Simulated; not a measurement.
```cif
data_structure
_symmetry_space_group_name_H-M 'P 1'
_symmetry_Int_Tables_number 1
_cell_length_a 5.5828
_cell_length_b 5.2939
_cell_length_c 15.5066
_cell_angle_alpha 90.000
_cell_angle_beta 93.552
_cell_angle_gamma 90.000
_cell_volume 457.41
loop_
_atom_site_label
_atom_site_type_symbol
_atom_site_fract_x
_atom_site_fract_y
_atom_site_fract_z
_atom_site_occupancy
W1 W 0.22130 0.50000 0.40565 1
W2 W 0.72130 0.00000 0.40565 1
W3 W 0.27870 0.00000 0.59435 1
W4 W 0.77870 0.50000 0.59435 1
Se1 Se 0.23790 0.00000 0.43450 1
Se2 Se 0.73790 0.50000 0.43450 1
Se3 Se 0.26210 0.50000 0.56550 1
Se4 Se 0.76210 0.00000 0.56550 1
```

Space group C2/m; built by placing these elements on a known structure type; not relaxed (largest force 0.5 eV/Å); computed pressure about −6 GPa in this cell.

The calculation used DFT, PAW plane waves, r2SCAN.

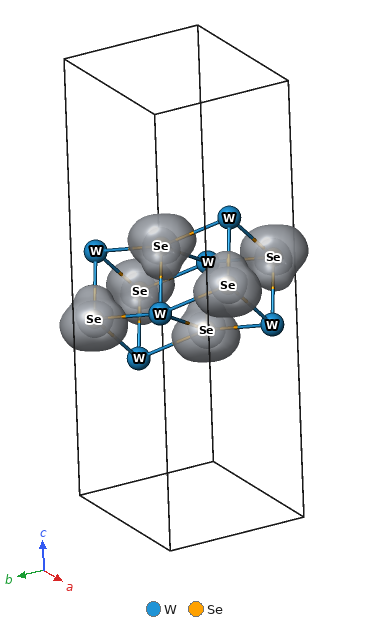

WSe. Isosurface of the ELF at 0.7 (grey), seen at an oblique angle. Core shells are left out. Sticks mark near contacts.

Q: Where are the electrons localised?

A: The surface consists of four regions wrapped around Se (the valence shell of each), counted in one cell of 8 atoms. Any copies at cell faces, edges or corners count once.

Values along some short contacts:
W–Se (2.48 Å): the ELF is about 0.50 at the midpoint. W–Se (2.69 Å): the ELF is about 0.40 at the midpoint.

Q: What Bader charges does the calculation give?

A: Electrons move from W towards Se. Bader charges: W +0.86 and Se −0.86 e.

Time and hardware: the run behind this (4 atoms in its input) took 4.6 min on one thread (processor not recorded). The program was a development build.
